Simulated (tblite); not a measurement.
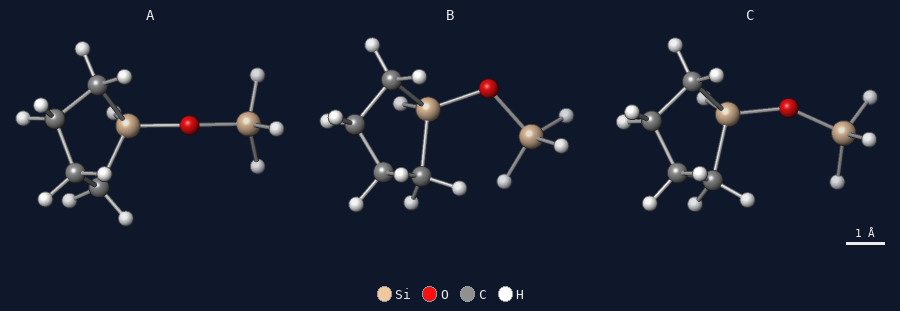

3 geometries from one relaxation of C₄H₁₂OSi₂, in shuffled order. A ball-and-stick model, seen at a tilt.

All numbers below come from GFN2-xTB geometry optimisation, gas phase in tblite 0.8.0. 

> Order the frames from highest to lowest energy.

B, C, A. They are steps 0, 28, 78, at +96.4 kJ/mol, +10.3 kJ/mol relative to the last. The largest move after the best rigid fit is that of an H atom, 1.52 Å. Largest moves by element: H 1.52 Å, O 0.97 Å, C 0.66 Å, Si 0.56 Å. Among the contacts that change: Si–Si 2.846 → 3.196 Å, O–Si 1.737 → 1.619 Å, O–Si 1.687 → 1.621 Å, C–C 1.470 → 1.527 Å. Among the angles between lasting bonds that change: Si–O–Si 112.4° → 161.0°, H–C–H 115.9° → 107.1°, Si–C–H 107.2° → 114.7°. Among other motions, torsion angles change about O–Si by about 80°, O–Si by about 70°. After 78 geometry steps the energy has fallen by 96.4 kJ/mol.

The GFN2-xTB geometry optimisation behind this (19 atoms in its input) needed 0.98 s of wall time on one thread of Arm Neoverse N1, with a peak memory of 0.18 GiB. The host was shared, so the time is rough.
